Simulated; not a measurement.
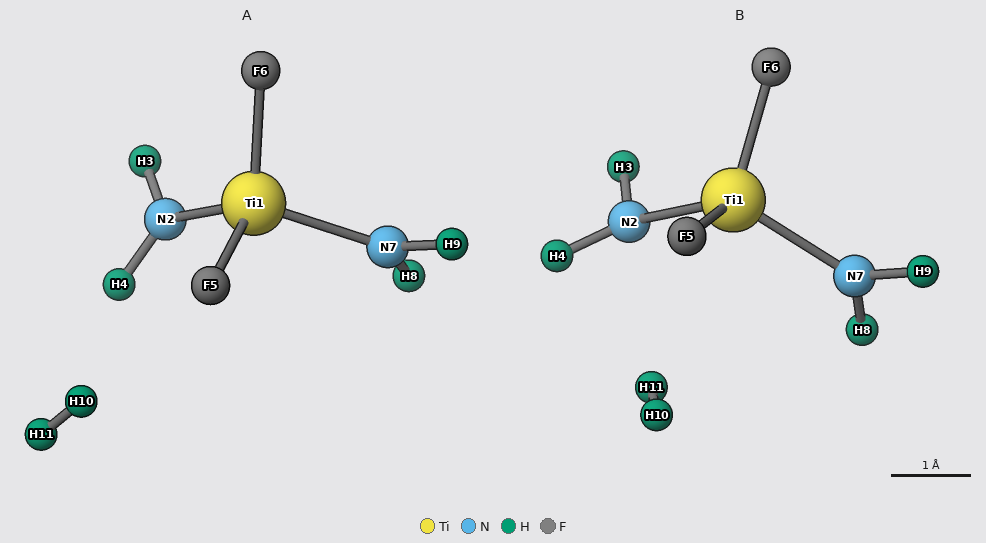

Two geometries of TiN$_{2}$H$_{6}$F$_{2}$, drawn at one scale. One is the start of a relaxation, the other its converged end. A ball-and-stick model, seen at a tilt.

All numbers below come from RKS PBE-D4/def2-SVP. Set-up: no spin polarisation; force threshold 0.03 eV/Å; at most 50 steps.

Q: Which geometry has the lower energy?

A: Structure A is the relaxed one. The run was meant to prepare an end point of a later path (reaction) calculation, from a guessed geometry; whether the relaxed structure still is that end point isn't judged here. The atom that moves furthest after the best rigid fit is H11 (1.77 Å). By element the largest moves are H 1.77 Å, F 0.75 Å, N 0.54 Å, Ti 0.19 Å. Near-neighbour distances that change, for instance: Ti1–H11 2.690 → 3.995 Å, Ti1–H10 2.902 → 3.382 Å, Ti1–N2 2.001 → 1.868 Å, H10–H11 0.723 → 0.771 Å. Among the angles between lasting bonds that change: Ti1–N2–H3 119.5° → 125.8°, N2–Ti1–F5 114.2° → 110.1°, F5–Ti1–F6 107.0° → 110.9°. After 29 accepted moves (33 points after the start) the energy has fallen by 29.0 kJ/mol. The largest force component goes from 1.7 to 0.015 eV/Å. The line search rejected the trial steps at points 5, 10, 13, 20 of the run, counted from 0. The forces were under the threshold at step 14 (counted from 0), but the run went on from there. Cost: 43 s on 4 threads of Intel(R) Xeon(R) CPU @ 2.80GHz (Skylake/Cascade Lake) (shared host), peak memory 0.21 GiB.
